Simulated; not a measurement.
Geometry relaxation of Se$_{2}$O

Se$_{2}$O (3 atoms in the cell), computed with DFT, PBE, plane waves, PAW, no spin polarisation.

The structure was made by swapping elements on the sites of another compound; it need not be a known phase. Figures and captions count atoms from 1; the log counts them from 0 in places.

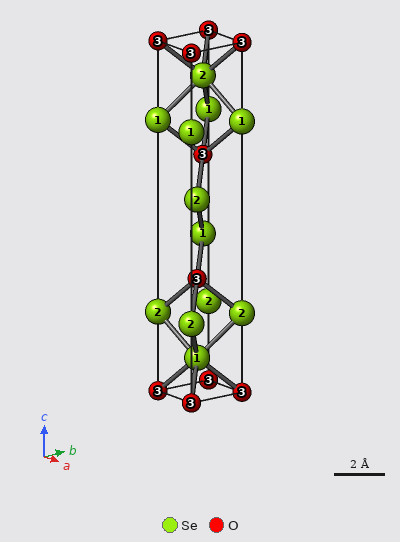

Fig. 1: The starting structure (ball-and-stick view of the cell 3 times as large as that of the calculation, set on its symmetry axes, seen slightly off an axis; atoms are numbered from 1 in the order of the input).

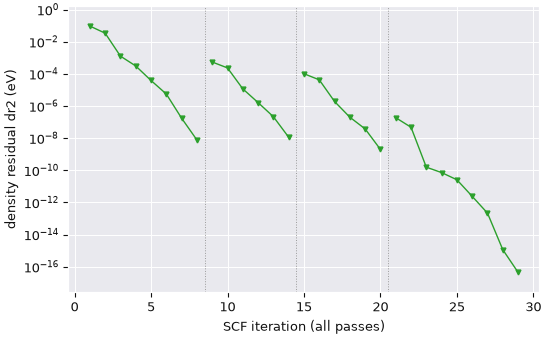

Fig. 2: Convergence of the self-consistent field: density residual dr2 against the SCF iteration. The dotted lines part the SCF passes of the relaxation: geometry steps, rejected trials and re-solves on a re-selected basis. The passes take 8, 6, 6 and 9 iterations.

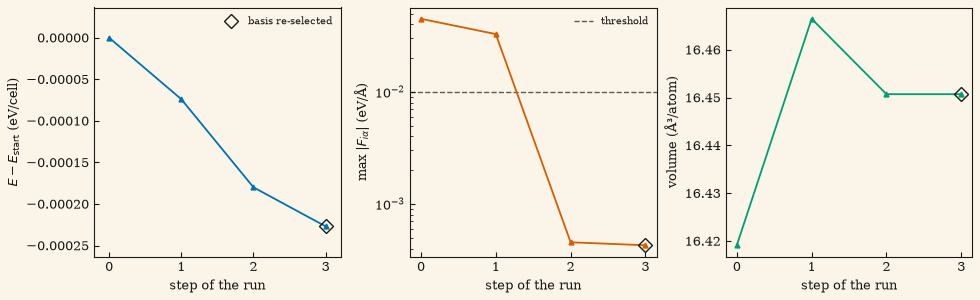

Fig. 3: Progress of the relaxation, step by step (the first geometry is step 0 here and step 1 in the log). No atom moves by more than 0.005 Å relative to the cell. The energy falls by 0.2 meV per cell of the calculation in 2 geometry steps. Largest force component: 0.045 eV/Å at the start, 0.00043 eV/Å at the end. Pressure: 0.15 GPa at the start and 0.00 GPa at the end. A last SCF at the same geometry on a re-selected plane-wave basis shifts the energy by next to nothing (0.0 meV per cell of the calculation).

The input and output of the run follow.

**Input file**
```yaml
crystal:
  lattice:
    - [1.7198041079, 0.9929293647, 4.807530632]
    - [-1.7198041079, 0.9929293647, 4.807530632]
    - [0.0, -1.9858587293, 4.807530632]
  atoms:
    - { symbol: Se, position: [0.774022575, 0.774022575, 0.774022575] }
    - { symbol: Se, position: [0.225977425, 0.225977425, 0.225977425] }
    - { symbol: O, position: [0.0, 0.0, 0.0] }
basis:
  ecutwfc: "450 eV"
kpoints:
  mp_grid: { grid: [18, 18, 18] }
hamiltonian:
  xc: pbe
scf:
  occupations: { method: gaussian, width: 0.1 }
  n_extra_bands: 16
output:
  forces: true
  eigenvalues: true
  stress: true
relax:
  adjacent_minimum: "off"
  f_tol: 0.01
  max_steps: 80
  cell: { stress_tol: 0.05 }
```

Launched with:
```bash
dft run input.yaml --threads 1 --pin off --max-ram 2560MiB --backend cpu --events-out ev --progress --plain --runs-dir out
```

**What the program printed**
```
basis.fft_grid_basis auto: the FFT boxes are laid along the combinations [[1, 0, -1], [0, 1, -1], [0, 0, 1]] of the cell's own vectors, 3.440, 3.440 and 5.202 Å long. The dense box has 24×24×36 points. Along the cell's own vectors, as sized, it would have 36×36×36, 2.25 times as many. Of the 12 symmetry operations that the crystal satisfies within crystal.symmetry.tolerance (time reversal apart; of a slab, those that keep its plane) the dense box along the cell's own vectors carries 12, and the one as laid loses 8 of those. basis.fft_grid_basis: typed keeps the cell's own vectors: state it where this run's energies or levels are differenced outside the engine with another run's, or held beside a run that keeps those vectors.
scf.n_extra_bands = 16 over 19 filled bands (N_el = 38.0): the run solves 35 bands
Engine: dft, x86_64-unknown-linux-gnu
Pseudopotentials: kind: paw
Pseudopotential: Se, paw, valence charge 16, recommended cutoff 420 eV (normal), Se.paw
Pseudopotential: O, paw, valence charge 6, recommended cutoff 420 eV (normal), O.paw
Functional definition: PBE
  parameter kappa = 0.804
  parameter beta = 0.06672455060314922
  exchange = pbe_x(kappa = kappa, mu = beta*pi^2/3)
  correlation = pbe_c(beta = beta)
Crystal: 3 atoms, lattice volume = 49.257 Å³
Basis set: ecut = 450 eV, 1037 PW (Γ), FFT grids on a1−a3, a2−a3, a3, exchange–correlation on 48×48×72 points (8 copies of the dense FFT grid, shifted against one another)
Bands: 35, of which v1, the nominal top of the filled ones, is band 19 counted from 1 (18 counted from 0)
Symmetry: 12 space group operations
Space group: R-3m (ITA 166), of the structure as read, at distance tolerance 3.7e-5 Å
k-points: 580 of 5832
Non-local potential: Se, projectors of the file, l = 0: 2, l = 1: 2, l = 2: 3, l = 3: 1
Non-local potential: O, projectors of the file, l = 0: 2, l = 1: 2, l = 2: 1
PAW form: soft (Blöchl's): semilocal exchange-correlation on the pseudo side does not see the compensation charge
PAW one-centre angular grid: Se, 590 points (default); XC on 64 Gauss nodes
PAW one-centre angular grid: O, 110 points (default); XC on 64 Gauss nodes
Initial density: superposition of atomic densities (neutral atoms: chi_scale 0, normalization atom), corrected by the library's trained network
Initial wavefunctions: pseudopotential atomic-orbital guess
Functional: x = pbe(κ = 0.804, μ = 0.2195149727645171), c = pbe(β = 0.06672455060314922)
SCF iter   1: F=—  HF=-11501.879611 eV  |F-HF|=—  |Δ(HF+E_count)|=         —  Δρ=1.05e-2  dr2=9.45e-2  ethr=1.77e-3  ⟨swp⟩=5.3  Hψ=87957  notcnv=0  defer=3356
preconditioner: auto → Kerker (q_TF=auto, 2.613 Å⁻¹)  [metal: Δε(μ)=0.009 eV  Ē_g=19.640 eV  σ=0.100 eV  W_gap=0.05  n_scr=14 (ndim 8)  ℏωp=22.4 eV  f_vac=0.007  D(μ)=0.79/eV (n_scr^D=2)]
SCF iter   2: F=—  HF=-11501.873366 eV  |F-HF|=—  |Δ(HF+E_count)|=   6.24e-3  Δρ=5.74e-3  dr2=3.40e-2  ethr=2.49e-4  ⟨swp⟩=1.0  Hψ=24940  notcnv=0  defer=3639
SCF iter   3: F=—  HF=-11501.869726 eV  |F-HF|=—  |Δ(HF+E_count)|=   3.64e-3  Δρ=9.20e-4  dr2=1.27e-3  ethr=8.95e-5  ⟨swp⟩=1.0  Hψ=14452  notcnv=0  defer=3639
SCF iter   4: F=—  HF=-11501.869451 eV  |F-HF|=—  |Δ(HF+E_count)|=   2.74e-4  Δρ=4.18e-4  dr2=3.10e-4  ethr=3.35e-6  ⟨swp⟩=2.2  Hψ=25300  notcnv=0  defer=3639
SCF iter   5: F=—  HF=-11501.869339 eV  |F-HF|=—  |Δ(HF+E_count)|=   1.12e-4  Δρ=2.29e-4  dr2=3.87e-5  ethr=8.17e-7  ⟨swp⟩=2.0  Hψ=25454  notcnv=0  defer=3639
SCF iter   6: F=—  HF=-11501.869337 eV  |F-HF|=—  |Δ(HF+E_count)|=   2.55e-6  Δρ=8.71e-5  dr2=5.54e-6  ethr=1.02e-7  ⟨swp⟩=2.3  Hψ=17849  notcnv=0  defer=3639
SCF iter   7: F=—  HF=-11501.869339 eV  |F-HF|=—  |Δ(HF+E_count)|=   2.23e-6  Δρ=1.96e-5  dr2=1.74e-7  ethr=1.46e-8  ⟨swp⟩=2.0  Hψ=18569  notcnv=0  defer=3639
SCF iter   8: F=-11501.869339 eV  HF=-11501.869339 eV  |F-HF|=3.84e-9  |Δ(HF+E_count)|=   2.37e-7  Δρ=3.95e-6  dr2=7.70e-9  ethr=2.63e-10  ⟨swp⟩=9.9  Hψ=110194  notcnv=0
SCF 1 converged in 8 iterations: F = -11501.869339 eV  dr2 = 7.70e-9
  greatest PAW one-centre occupation: 1.000 electrons in one spin orbital (limit 2), on the Se atom at site 1 (counted from 0), in its partial waves of l = 2
relax step   1: F+E_penalty+E_count = -11501.86933905 eV  Δ(F+E_penalty+E_count) = +0.000e0 eV  max|allowed force component| = 4.483e-2 eV/Å  Δτ_max = 0.0000 Å  P = +0.149 GPa  Ω = 49.257 Å³  (8 SCF iters, dr2 threshold 1.00e-7 eV, accepted)
Crystal: 3 atoms, lattice volume = 49.399 Å³
Basis set: ecut = 450 eV, 1043 PW (Γ), FFT grids on a1−a3, a2−a3, a3, exchange–correlation on 48×48×72 points (8 copies of the dense FFT grid, shifted against one another)
Initial density: handed on by an earlier stage of this run
Initial wavefunctions: those handed on with the density
iter 1 solved again at ethr=1.39e-6 eV; its pass at ethr=3.10e-3 eV (dr2=5.28e-4 eV) is discarded
SCF iter   1: F=—  HF=-11501.869494 eV  |F-HF|=—  |Δ(HF+E_count)|=         —  Δρ=7.58e-4  dr2=5.47e-4  ethr=1.39e-6  ⟨swp⟩=2.0  Hψ=82539  notcnv=0
preconditioner: auto → Kerker (q_TF=auto, 2.612 Å⁻¹)  [metal: Δε(μ)=0.013 eV  Ē_g=19.574 eV  σ=0.100 eV  W_gap=0.07  n_scr=16 (ndim 8)  ℏωp=22.4 eV  f_vac=0.007  D(μ)=0.86/eV (n_scr^D=2)]
SCF iter   2: F=—  HF=-11501.869454 eV  |F-HF|=—  |Δ(HF+E_count)|=   3.99e-5  Δρ=4.40e-4  dr2=2.34e-4  ethr=1.39e-6  ⟨swp⟩=1.0  Hψ=20300  notcnv=0
SCF iter   3: F=—  HF=-11501.869421 eV  |F-HF|=—  |Δ(HF+E_count)|=   3.37e-5  Δρ=8.91e-5  dr2=1.17e-5  ethr=6.15e-7  ⟨swp⟩=1.0  Hψ=20300  notcnv=0
SCF iter   4: F=—  HF=-11501.869414 eV  |F-HF|=—  |Δ(HF+E_count)|=   6.98e-6  Δρ=4.16e-5  dr2=1.63e-6  ethr=3.08e-8  ⟨swp⟩=2.8  Hψ=32448  notcnv=0
SCF iter   5: F=—  HF=-11501.869413 eV  |F-HF|=—  |Δ(HF+E_count)|=   5.61e-7  Δρ=1.84e-5  dr2=2.16e-7  ethr=4.30e-9  ⟨swp⟩=2.0  Hψ=31114  notcnv=0
SCF iter   6: F=-11501.869413 eV  HF=-11501.869413 eV  |F-HF|=4.06e-9  |Δ(HF+E_count)|=   8.87e-8  Δρ=4.37e-6  dr2=1.14e-8  ethr=5.44e-10  ⟨swp⟩=5.0  Hψ=70581  notcnv=0
SCF 2 converged in 6 iterations: F = -11501.869413 eV  dr2 = 1.14e-8
relax step   2: F+E_penalty+E_count = -11501.86941329 eV  Δ(F+E_penalty+E_count) = -7.424e-5 eV  max|allowed force component| = 3.275e-2 eV/Å  Δτ_max = 0.0048 Å  P = -0.058 GPa  Ω = 49.399 Å³  energy of the carried Pulay correction = -6.349e-5 eV  (6 SCF iters, dr2 threshold 2.07e-7 eV, accepted)
Crystal: 3 atoms, lattice volume = 49.352 Å³
iter 1 solved again at ethr=2.64e-7 eV; its pass at ethr=3.10e-3 eV (dr2=1.00e-4 eV) is discarded
SCF iter   1: F=—  HF=-11501.869539 eV  |F-HF|=—  |Δ(HF+E_count)|=         —  Δρ=3.25e-4  dr2=1.02e-4  ethr=2.64e-7  ⟨swp⟩=2.0  Hψ=78855  notcnv=0
preconditioner: auto → Kerker (q_TF=auto, 2.612 Å⁻¹)  [metal: Δε(μ)=0.006 eV  Ē_g=19.578 eV  σ=0.100 eV  W_gap=0.04  n_scr=16 (ndim 8)  ℏωp=22.4 eV  f_vac=0.007  D(μ)=0.86/eV (n_scr^D=2)]
SCF iter   2: F=—  HF=-11501.869532 eV  |F-HF|=—  |Δ(HF+E_count)|=   7.02e-6  Δρ=1.88e-4  dr2=4.25e-5  ethr=2.64e-7  ⟨swp⟩=1.0  Hψ=20300  notcnv=0
SCF iter   3: F=—  HF=-11501.869520 eV  |F-HF|=—  |Δ(HF+E_count)|=   1.23e-5  Δρ=3.60e-5  dr2=1.91e-6  ethr=1.12e-7  ⟨swp⟩=1.0  Hψ=20300  notcnv=0
SCF iter   4: F=—  HF=-11501.869519 eV  |F-HF|=—  |Δ(HF+E_count)|=   2.83e-7  Δρ=1.51e-5  dr2=2.01e-7  ethr=5.03e-9  ⟨swp⟩=2.8  Hψ=31773  notcnv=0
iter 5 did not close the SCF: its close was put off for the readings that it lacked (scf_convergence_deferred on its scf_iter line)
SCF iter   5: F=-11501.869519 eV  HF=-11501.869519 eV  |F-HF|=8.33e-9  |Δ(HF+E_count)|=   9.71e-8  Δρ=7.58e-6  dr2=3.75e-8  ethr=5.29e-10  ⟨swp⟩=2.0  Hψ=31145  notcnv=0
SCF iter   6: F=-11501.869519 eV  HF=-11501.869519 eV  |F-HF|=1.00e-9  |Δ(HF+E_count)|=   1.51e-8  Δρ=1.83e-6  dr2=1.98e-9  ethr=9.87e-11  ⟨swp⟩=2.2  Hψ=57725  notcnv=0
SCF 3 converged in 6 iterations: F = -11501.869519 eV  dr2 = 1.98e-9
relax step   3: F+E_penalty+E_count = -11501.86951914 eV  Δ(F+E_penalty+E_count) = -1.058e-4 eV  max|allowed force component| = 4.555e-4 eV/Å  Δτ_max = 0.0019 Å  P = -0.000 GPa  Ω = 49.352 Å³  energy of the carried Pulay correction = -4.237e-5 eV  (6 SCF iters, dr2 threshold 6.70e-8 eV, accepted)
Basis set: ecut = 450 eV, 1043 PW (Γ), FFT grids on a1−a3, a2−a3, a3, exchange–correlation on 48×48×80 points (8 copies of the dense FFT grid, shifted against one another)
Initial wavefunctions: pseudopotential atomic-orbital guess (no wavefunctions were taken with the density)
iter 1 solved again at ethr=4.44e-7 eV; its pass at ethr=3.10e-3 eV (dr2=1.69e-4 eV) is discarded
SCF iter   1: F=—  HF=-11501.869460 eV  |F-HF|=—  |Δ(HF+E_count)|=         —  Δρ=1.38e-4  dr2=1.88e-7  ethr=4.44e-7  ⟨swp⟩=3.1  Hψ=135068  notcnv=0
eigensolver tolerance schedule: the retry pair's looser diagonalisation over-reported the residual by 895.54 of it (diagonalisation noise at 0.15 of the residual, at the tolerance the schedule requests for it); recorded, not acted on — ethr = c·dr2/N_el stays at c = 1.0e-1
preconditioner: auto → Kerker (q_TF=auto, 2.612 Å⁻¹)  [metal: Δε(μ)=0.008 eV  Ē_g=19.579 eV  σ=0.100 eV  W_gap=0.04  n_scr=16 (ndim 8)  ℏωp=22.4 eV  f_vac=0.007  D(μ)=0.86/eV (n_scr^D=2)]
SCF iter   2: F=—  HF=-11501.869542 eV  |F-HF|=—  |Δ(HF+E_count)|=   8.18e-5  Δρ=6.98e-5  dr2=4.76e-8  ethr=4.95e-10  ⟨swp⟩=1.7  Hψ=22053  notcnv=0
SCF iter   3: F=—  HF=-11501.869566 eV  |F-HF|=—  |Δ(HF+E_count)|=   2.42e-5  Δρ=7.59e-7  dr2=1.56e-10  ethr=1.25e-10  ⟨swp⟩=1.0  Hψ=20300  notcnv=0
SCF iter   4: F=—  HF=-11501.869566 eV  |F-HF|=—  |Δ(HF+E_count)|=   1.53e-9  Δρ=3.16e-7  dr2=7.18e-11  ethr=1.00e-12  ⟨swp⟩=2.6  Hψ=30631  notcnv=0
iter 5 did not close the SCF: its close was put off for the readings that it lacked (scf_convergence_deferred on its scf_iter line)
SCF iter   5: F=-11501.869566 eV  HF=-11501.869566 eV  |F-HF|=2.18e-11  |Δ(HF+E_count)|=  2.36e-11  Δρ=1.78e-7  dr2=2.57e-11  ethr=1.00e-12  ⟨swp⟩=1.0  Hψ=20300  notcnv=0
iter 6 did not close the SCF: its close was put off for the readings that it lacked (scf_convergence_deferred on its scf_iter line)
SCF iter   6: F=-11501.869566 eV  HF=-11501.869566 eV  |F-HF|=5.46e-12  |Δ(HF+E_count)|=  3.27e-11  Δρ=4.52e-8  dr2=2.39e-12  ethr=1.00e-12  ⟨swp⟩=1.0  Hψ=20300  notcnv=0
iter 7 did not close the SCF: its close was put off for the readings that it lacked (scf_convergence_deferred on its scf_iter line)
SCF iter   7: F=-11501.869566 eV  HF=-11501.869566 eV  |F-HF|=1.82e-12  |Δ(HF+E_count)|=  1.82e-12  Δρ=1.26e-8  dr2=2.16e-13  ethr=1.00e-12  ⟨swp⟩=1.0  Hψ=20300  notcnv=0
iter 8 did not close the SCF: its close was put off for the readings that it lacked (scf_convergence_deferred on its scf_iter line)
SCF iter   8: F=-11501.869566 eV  HF=-11501.869566 eV  |F-HF|=5.46e-12  |Δ(HF+E_count)|=  3.64e-12  Δρ=1.88e-9  dr2=1.15e-15  ethr=1.00e-12  ⟨swp⟩=1.0  Hψ=20300  notcnv=0
SCF iter   9: F=-11501.869566 eV  HF=-11501.869566 eV  |F-HF|=1.82e-12  |Δ(HF+E_count)|=  3.64e-12  Δρ=3.54e-10  dr2=4.45e-17  ethr=1.00e-12  ⟨swp⟩=2.2  Hψ=55333  notcnv=0
SCF 4 converged in 9 iterations: F = -11501.869566 eV  dr2 = 4.45e-17
relax step   4: F+E_penalty+E_count = -11501.86956572 eV  Δ(F+E_penalty+E_count) = -4.658e-5 eV  max|allowed force component| = 4.277e-4 eV/Å  Δτ_max = 0.0000 Å  P = +0.002 GPa  Ω = 49.352 Å³  stress off target by 3.70e-3 GPa  SCF on the basis re-selected at this cell (its energy is not comparable with the rows above)  (9 SCF iters)
basis re-selected at this cell: Δ(F+E_penalty+E_count) = -4.658e-5 eV, ΔP = +0.002 GPa vs the last step (what re-selecting the basis moved, of the pressure what is left beyond the Pulay correction that the steps carried, after the strain that the cell walked since its last selection, with what the two solves' SCF thresholds leave and, on support functions, any second-order correction that the steps lacked; it is no measure of the basis error at this ecutwfc). The dense FFT grid was sized anew with the basis: this SCF ran on 24×24×40 points, the steps before it on 24×24×36, so part of this shift can come from that change (see relax.cell in the input reference). This SCF's stress stands 3.70e-3 GPa from its target on what of the cell is left free (relax.cell.stress_tol is 5.00e-2 GPa) and its largest allowed force component is 4.28e-4 eV/Å (relax.f_tol is 1.00e-2 eV/Å): within both
SCF converged after 9 iterations
Free energy (F): -11501.869566 eV
Harris-Foulkes:  -11501.869566 eV  (|F-HF|=1.82e-12)
Internal energy: -11501.865270 eV  (E = F + TS)
E sigma→0 (E₀):  -11501.867418 eV
Entropy (-TS):   -0.004296 eV (-1.432 meV/atom)
Fermi energy:    10.268863 eV
--- Per-component energies (eV) ---
  E_band       = -720.981861
  E_kinetic    = 402.661424
  E_local      = -4600.305468  (includes V_loc(G=0)·N_el)
  E_nonlocal   = -1137.610705
  E_hartree    = 2251.862140
  E_xc         = -279.450240
  E_vxc        = -286.858211  (∫ρ·V_xc dr)
  E_paw        = -3982.364861  (= ΣΔE_a)
  E_vpaw       = 397.405749  (= ΣTr[D̂ρ^β])
  E_aug_tail   = 0.001071  (compensation charges beyond the density's cutoff)
  E_ewald      = -4156.658631
  E_smearing   = -0.004296  (= −TS)
  E_closure    = -0.000000  (closes the sum)
  Σ components = -11501.869566   (vs F -11501.869566, Δ=0.00e0)
--- Forces (eV/Å), atoms counted from 1 ---
  atom   1  Se     0.00000000     0.00000000     0.00042772
  atom   2  Se    -0.00000000    -0.00000000    -0.00042772
  atom   3  O     -0.00000000     0.00000000     0.00000000
  max |Σ_I F_I| component: 1.85e-17 eV/Å
--- Stress (GPa, compression-positive) ---
        0.000834       0.000000      -0.000000
        0.000000       0.000834       0.000000
       -0.000000       0.000000       0.003696
  P = ⅓ Tr σ = 0.0018 GPa (0.018 kbar)
--- Band table (eV; the first three rows and the last of 580) ---
  k-point 0: bands = ["-38.8612", "-38.8612", "-38.8564", "-38.8415", "-38.8415", "-38.8413", "-38.8274", "-38.8274", "-38.8184", "-38.8184", "-8.0820", "-4.8751", "-1.7009", "6.7029", "7.9187", "8.0060", "8.0060", "8.4553", "8.4553", "11.5329", "11.5329", "13.1259", "17.9298", "18.9334", "20.0897", "20.0897", "20.4397", "20.4397", "23.1715", "25.5414", "25.9308", "26.3030", "26.3030", "31.1260", "31.1260"]
  k-point 1: bands = ["-38.8611", "-38.8610", "-38.8562", "-38.8420", "-38.8414", "-38.8409", "-38.8274", "-38.8274", "-38.8187", "-38.8184", "-8.0519", "-4.8645", "-1.6861", "6.5019", "7.3608", "7.9566", "8.1810", "8.4029", "8.9222", "11.4269", "11.5961", "13.0833", "17.8665", "19.0214", "20.1432", "20.1439", "20.4877", "20.5887", "23.2372", "25.5044", "26.1826", "26.3329", "26.6051", "30.6990", "30.7242"]
  k-point 2: bands = ["-38.8611", "-38.8606", "-38.8555", "-38.8426", "-38.8409", "-38.8405", "-38.8276", "-38.8275", "-38.8195", "-38.8184", "-7.9638", "-4.8313", "-1.6504", "6.0682", "6.6039", "7.8206", "8.2619", "8.5215", "9.4174", "11.1346", "11.7624", "12.9789", "17.8227", "18.8554", "20.3471", "20.4844", "20.8342", "20.9811", "23.4055", "25.5397", "26.4157", "26.8245", "27.2870", "30.0685", "30.1131"]
  k-point 579: bands = ["-38.8609", "-38.8609", "-38.8566", "-38.8415", "-38.8415", "-38.8411", "-38.8275", "-38.8275", "-38.8187", "-38.8187", "-7.4744", "-6.2234", "-0.7394", "6.3502", "7.3797", "7.3797", "9.7269", "9.7269", "10.1113", "10.8315", "10.8315", "10.8955", "16.4618", "18.6435", "19.4364", "19.4364", "22.0164", "22.0164", "23.1850", "25.1179", "25.1179", "26.0948", "28.5474", "28.5474", "29.3110"]
--- Relaxed structure (3 steps of the walk, 3 accepted, 1 SCFs on fresh bases) ---
  F+E_penalty+E_count = -11501.86956572 eV   max|allowed force component| = 4.277e-4 eV/Å   (the final SCF, on the basis selected at the relaxed cell)
  cell:  # Å, volume = 49.3521 Å³
    - [1.7195319785577277, 0.9927722507171777, 4.818305767499887]
    - [-1.7195319785577277, 0.9927722507171777, 4.818305767499887]
    - [-9.390191798275366e-34, -1.9855445013842437, 4.818305767510212]
  atoms:
    - { symbol: Se, position: [0.7742193764447168, 0.7742193764447168, 0.7742193764447166] }
    - { symbol: Se, position: [0.22578062355528344, 0.22578062355528344, 0.22578062355528342] }
    - { symbol: O, position: [2.6486227525314763e-31, 2.6486227525314763e-31, -5.296174437991854e-31] }
```

**Trajectory as extended XYZ (Å, eV, eV/Å), 4 frames, from step=1 to step=4**
```
3
Lattice="1.7198 0.9929 4.8075 -1.7198 0.9929 4.8075 0.0000 -1.9859 4.8075" Properties=species:S:1:pos:R:3:forces:R:3 step=1 energy=-11501.86934 pressure_GPa=0.15
Se    0.0000    0.0000   11.1634    0.0000   0.0000   0.0448
Se    0.0000    0.0000    3.2592    0.0000   0.0000  -0.0448
O     0.0000    0.0000    0.0000    0.0000   0.0000   0.0000
3
Lattice="1.7194 0.9927 4.8239 -1.7194 0.9927 4.8239 0.0000 -1.9853 4.8239" Properties=species:S:1:pos:R:3:forces:R:3 step=2 energy=-11501.86941 pressure_GPa=-0.06
Se    0.0000    0.0000   11.2062    0.0000   0.0000  -0.0328
Se    0.0000    0.0000    3.2655    0.0000   0.0000   0.0328
O     0.0000    0.0000    0.0000    0.0000   0.0000   0.0000
3
Lattice="1.7195 0.9928 4.8183 -1.7195 0.9928 4.8183 0.0000 -1.9855 4.8183" Properties=species:S:1:pos:R:3:forces:R:3 step=3 energy=-11501.86952 pressure_GPa=-0.00
Se    0.0000    0.0000   11.1913    0.0000   0.0000   0.0005
Se    0.0000    0.0000    3.2636    0.0000   0.0000  -0.0005
O     0.0000    0.0000    0.0000    0.0000   0.0000   0.0000
3
Lattice="1.7195 0.9928 4.8183 -1.7195 0.9928 4.8183 0.0000 -1.9855 4.8183" Properties=species:S:1:pos:R:3:forces:R:3 step=4 energy=-11501.86957 pressure_GPa=0.00
Se    0.0000    0.0000   11.1913    0.0000   0.0000   0.0004
Se    0.0000    0.0000    3.2636    0.0000   0.0000  -0.0004
O     0.0000    0.0000    0.0000    0.0000   0.0000   0.0000
```

**Results in brief**

```csv
quantity,value
outcome,converged
space group (tolerance 0.01 Å),R-3m (166)
electrons treated,38
free energy,−11501.8696 eV
Fermi energy,10.269 eV
gap on the k-point mesh,none (metallic)
pressure,0.00 GPa
final volume,49.35 Å³
largest force (length of the vector) at the end,under 0.001 eV/Å
final cell,"a = 5.211 Å, b = 5.211 Å, c = 5.211 Å, α = 38.53°, β = 38.53°, γ = 38.53°"
hardware,"1 thread of Intel Xeon (Granite Rapids), 192 GiB of memory available, shared host"
wall time,94 s
peak memory,1 GiB
```

Settings chosen away from the usual ones: basis.ecutwfc set to 450 eV (from 420); scf.n_extra_bands set to 16.
